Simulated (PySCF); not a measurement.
**2-isopropyliminopropane: runs on many settings**

Aim: see how 2-isopropyliminopropane (`CC(C)=NC(C)C`) answers to the choice of functional, basis, grid and SCF options, and what happens with inputs that are wrong on purpose.

Computed with PySCF 2.14.0, with density-fitted response routines of our own, on a single molecule, in the gas phase or a continuum. Atoms are numbered from 0 throughout.

### 1 The starting structure

20 atoms, charge 0, multiplicity 1; geometry from: GFN2-xTB.

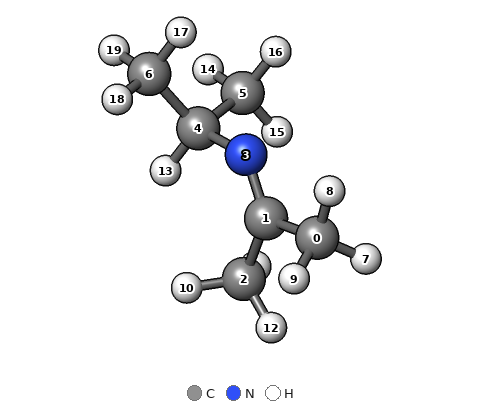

As it starts; carbon grey, nitrogen blue, hydrogen white, atoms numbered.

### 2 NMR shieldings: PBE0/IGLO-II in acetone

The job: settings as JSON, then the geometry in Å.

```
{"job": {"kind": "nmr", "xc": "PBE0", "basis": "IGLO-II", "solvent": "acetone", "pop": true, "scf": {"guess": "sap"}}, "charge": 0, "multiplicity": 1}
C      2.272621     1.124025     0.594943
C      1.215172     0.198539     0.075434
C      1.722346    -0.995930    -0.701029
N      0.015948     0.482313     0.325127
C     -1.102866    -0.300526    -0.130516
C     -1.674587     0.366791    -1.384424
C     -2.145117    -0.318033     0.987396
H      2.852841     1.525484    -0.234812
H      1.814402     1.941366     1.143183
H      2.951420     0.581603     1.251528
H      1.444991    -1.917935    -0.190522
H      1.280498    -1.019057    -1.695960
H      2.803760    -0.961142    -0.795271
H     -0.825467    -1.339296    -0.376606
H     -2.561778    -0.163150    -1.722046
H     -0.939301     0.367498    -2.186571
H     -1.938731     1.396649    -1.158621
H     -2.415508     0.700908     1.249860
H     -1.740754    -0.806188     1.870922
H     -3.035040    -0.853240     0.665250
```

Method: GIAO PBE0/IGLO-II NMR shielding, non-relativistic, IEF-PCM acetone.

Run with:

```bash
$ OMP_NUM_THREADS=1 python probes_run.py task.json out
```

One launch serves the whole session: the jobs run in the order shown.

What it wrote:

```text
final grid: 148080 points
cycle   1  E = -282.3519325281  dE =  5.324e+00  |g| = 4.933e+00  |ddm| = 2.142e+01
cycle   2  E = -262.7792970868  dE =  1.957e+01  |g| = 1.009e+01  |ddm| = 2.202e+01
cycle   3  E = -288.9949650619  dE = -2.622e+01  |g| = 2.817e+00  |ddm| = 6.175e+00
cycle   4  E = -290.4582319727  dE = -1.463e+00  |g| = 1.392e+00  |ddm| = 2.177e+00
cycle   5  E = -290.8891563357  dE = -4.309e-01  |g| = 4.307e-01  |ddm| = 1.054e+00
cycle   6  E = -290.9095501389  dE = -2.039e-02  |g| = 3.161e-01  |ddm| = 4.501e-01
cycle   7  E = -290.9299698425  dE = -2.042e-02  |g| = 2.369e-02  |ddm| = 2.224e-01
cycle   8  E = -290.9300526247  dE = -8.278e-05  |g| = 1.341e-02  |ddm| = 2.795e-02
cycle   9  E = -290.9300919020  dE = -3.928e-05  |g| = 1.028e-03  |ddm| = 1.061e-02
cycle  10  E = -290.9300921153  dE = -2.133e-07  |g| = 4.685e-04  |ddm| = 1.375e-03
cycle  11  E = -290.9300921637  dE = -4.843e-08  |g| = 1.119e-04  |ddm| = 3.659e-04
cycle  12  E = -290.9300921665  dE = -2.806e-09  |g| = 2.175e-05  |ddm| = 1.118e-04
cycle  13  E = -290.9300921667  dE = -1.032e-10  |g| = 8.399e-06  |ddm| = 2.666e-05
converged SCF energy = -290.9300921667

GIAO shielding tensors (ppm)
atom      isotropic    diamagn.    paramagn.     s11        s22        s33       span
  0 C      155.288     248.014     -92.726    126.757    146.994    192.113     65.355
  1 C       18.443     253.611    -235.168    -76.197      2.067    129.459    205.655
  2 C      171.910     248.801     -76.890    158.465    167.375    189.891     31.426
  3 N      -94.045     328.450    -422.496   -344.393   -131.597    193.854    538.247
  4 C      135.029     243.004    -107.975    117.329    132.640    155.119     37.790
  5 C      165.371     244.575     -79.204    145.426    161.071    189.616     44.189
  6 C      162.567     244.826     -82.259    146.145    153.531    188.025     41.879
  7 H       29.881      30.506      -0.624     27.021     28.620     34.003      6.982
  8 H       30.405      30.881      -0.475     26.671     29.623     34.922      8.252
  9 H       29.859      30.430      -0.571     26.862     28.641     34.074      7.212
 10 H       30.045      31.458      -1.413     25.688     29.347     35.101      9.412
 11 H       30.187      31.616      -1.429     25.456     30.299     34.807      9.351
 12 H       30.146      30.894      -0.748     25.851     30.246     34.342      8.492
 13 H       28.212      33.405      -5.193     25.033     28.145     31.456      6.423
 14 H       30.983      30.855       0.128     26.850     28.805     37.295     10.445
 15 H       31.186      31.520      -0.334     26.210     30.428     36.919     10.710
 16 H       31.073      31.324      -0.251     28.313     29.286     35.620      7.307
 17 H       30.851      31.313      -0.462     27.926     29.270     35.357      7.431
 18 H       30.990      31.161      -0.171     26.828     29.054     37.087     10.259
 19 H       30.958      30.851       0.107     26.931     28.883     37.062     10.131
```

Run time: 45 s. Hardware: 1 thread of Arm Neoverse V1, shared host; peak memory 1 GiB.

No reference compound was run at this level, so shieldings alone are listed. Atoms listed in one row are averaged.

```csv
atoms,environment,σ (ppm)
C1,C=N carbon,18.4
C4,sp3 CH bonded to N,135.0
C0,methyl carbon,155.3
"C5, C6",methyl carbon,164.0
C2,methyl carbon,171.9
H13,hydrogen on an sp3 CH bonded to N,28.21
"H7, H8, H9",hydrogen on a methyl carbon,30.05
"H10, H11, H12",hydrogen on a methyl carbon,30.13
"H14, H15, H16, H17, H18, H19",hydrogen on a methyl carbon,31.01
N3,imine nitrogen,-94.0
```

Charges from the same density, by scheme (e):

```csv
atoms,Mulliken,IAO,Hirshfeld,ESP fit
C0,-0.28,-0.46,-0.13,-0.63
C1,0.10,0.19,0.10,0.86
C2,-0.29,-0.49,-0.12,-0.74
N3,-0.30,-0.35,-0.18,-0.91
C4,-0.04,0.00,0.01,0.80
"C5, C6",-0.22,-0.44,-0.13,-0.72
```

Mulliken charges:

C0 -0.28; C1 0.10; C2 -0.29; N3 -0.30; C4 -0.04; C5 -0.22; C6 -0.23; H7 0.11; H8 0.09; H9 0.11; H10 0.13; H11 0.12; H12 0.11; H13 0.09; H14 0.09; H15 0.09; H16 0.08; H17 0.08; H18 0.09; H19 0.08

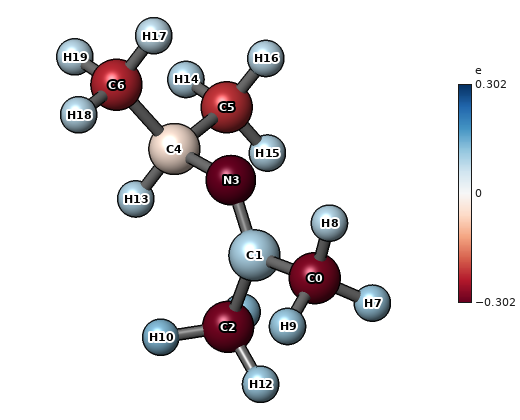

Mulliken charges, as colours on the atoms.

Mayer bond orders: C0–C1 0.95, C1–C2 0.92, C1–N3 2.03, N3–C4 0.90, C4–C5 0.97, C4–C6 0.96.

### 3 Excited states and response: HF/def2-SVPD

The job, as its differences from that of step 2:

```diff
@@ -1,2 +1,2 @@
-{"job": {"kind": "nmr", "xc": "PBE0", "basis": "IGLO-II", "solvent": "acetone", "pop": true, "scf": {"guess": "sap"}}, "charge": 0, "multiplicity": 1}
+{"job": {"kind": "uv", "xc": "HF", "basis": "def2-SVPD", "nstates": 1, "ntriplets": 0, "tda": false}, "charge": 0, "multiplicity": 1}
 C      2.272621     1.124025     0.594943
```

Level: TDDFT HF/def2-SVPD, vertical, gas phase, core orbitals frozen in the response.

What it wrote:

```text
final grid: 148080 points
cycle   1  E = -288.9210618179  dE =  1.311e+00  |g| = 5.295e-01  |ddm| = 6.567e+00
cycle   2  E = -289.0026752922  dE = -8.161e-02  |g| = 2.493e-01  |ddm| = 1.570e+00
cycle   3  E = -289.0159883294  dE = -1.331e-02  |g| = 9.585e-02  |ddm| = 1.126e+00
cycle   4  E = -289.0187307557  dE = -2.742e-03  |g| = 2.112e-02  |ddm| = 2.727e-01
cycle   5  E = -289.0188779149  dE = -1.472e-04  |g| = 6.226e-03  |ddm| = 9.326e-02
cycle   6  E = -289.0189043597  dE = -2.644e-05  |g| = 2.775e-03  |ddm| = 4.005e-02
cycle   7  E = -289.0189093683  dE = -5.009e-06  |g| = 9.183e-04  |ddm| = 1.954e-02
cycle   8  E = -289.0189100093  dE = -6.410e-07  |g| = 2.608e-04  |ddm| = 7.759e-03
cycle   9  E = -289.0189100520  dE = -4.271e-08  |g| = 6.409e-05  |ddm| = 1.337e-03
cycle  10  E = -289.0189100549  dE = -2.953e-09  |g| = 1.832e-05  |ddm| = 3.365e-04
cycle  11  E = -289.0189100551  dE = -1.937e-10  |g| = 4.459e-06  |ddm| = 8.808e-05
converged SCF energy = -289.0189100551

Static polarisability (au): isotropic 78.270, principal 67.159 71.935 95.715

Singlet excitations
state   eV       nm        f      main configurations
  1   5.8300    212.7   0.00157   H->L+6 0.55, H->L+4 0.10
```

Run time: 23 s. Hardware: 1 thread of Arm Neoverse V1, shared host; peak memory 0.99 GiB.

Frontier orbitals and where they lie:

| orbital | eV | atoms |
| --- | --- | --- |
| HOMO−3 | -13.24 | C6 24 %, C5 21 %, H18 14 % |
| HOMO−2 | -12.86 | C4 24 %, C6 19 %, C5 12 % |
| HOMO−1 | -10.54 | N3 38 %, C1 23 %, C4 8 % |
| HOMO | -10.28 | N3 53 %, C4 12 %, C1 10 % |
| LUMO | 2.56 | C2 22 %, C0 13 %, H12 9 % |
| LUMO+1 | 3.27 | C5 16 %, C6 15 %, H14 9 % |
| LUMO+2 | 3.45 | C6 15 %, C0 11 %, H11 10 % |

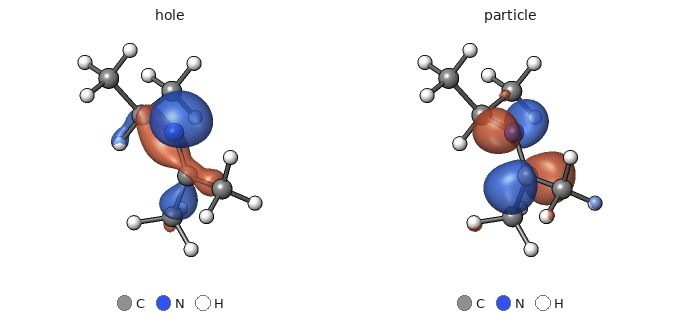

Leading natural transition orbitals of singlet state 1: the electron leaves the hole (left) for the particle orbital (right).

Further results of this job:

```csv
property,computed
dipole moment (D),2.03
polarisability (Å³),11.60
HOMO–LUMO gap (eV),12.84
−ε(HOMO) (eV),10.28
```

Orbitals, density, ELF and potential are computed afterwards from the orbital file.

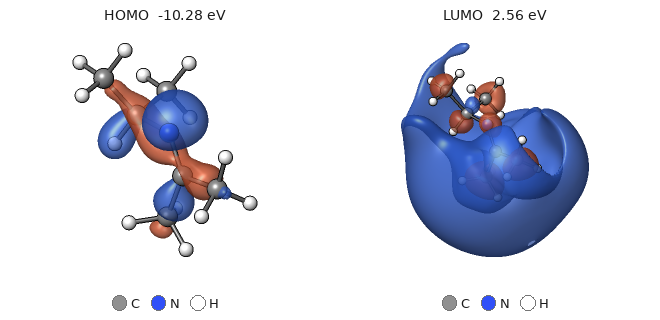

HF/def2-SVPD orbitals near the gap, drawn at the value that encloses 70 % of each; the two colours are the two signs. The LUMO is diffuse and is cut off by the edge of the grid.

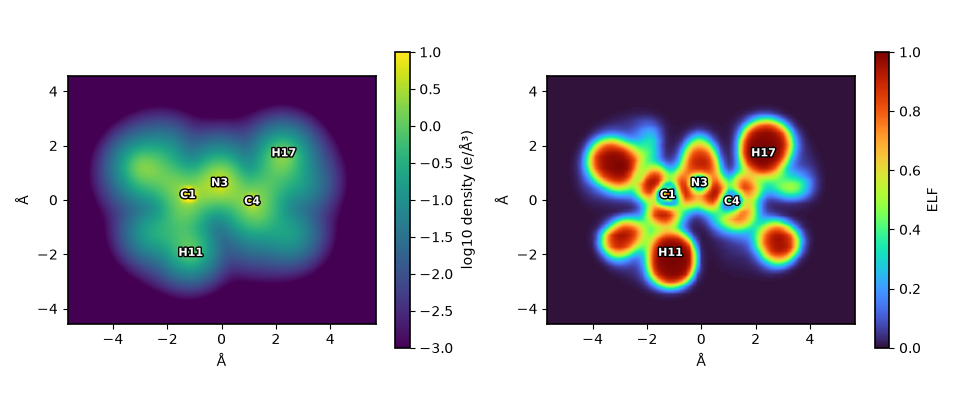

Density (left) and ELF (right) in a plane through or near 5 of the atoms.

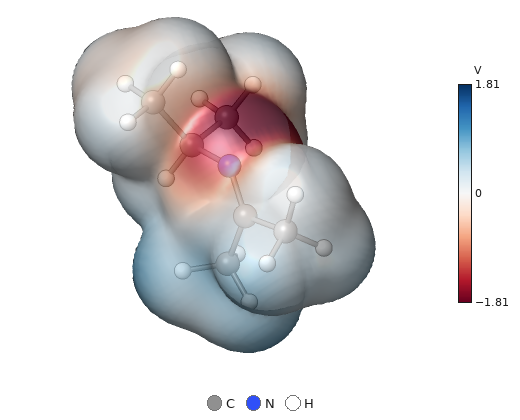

The potential that a unit positive charge feels on the 0.002 e/bohr³ surface, from -1.81 V near N3 to 0.88 V near H12.

(Part 1 of 3 ends here.)
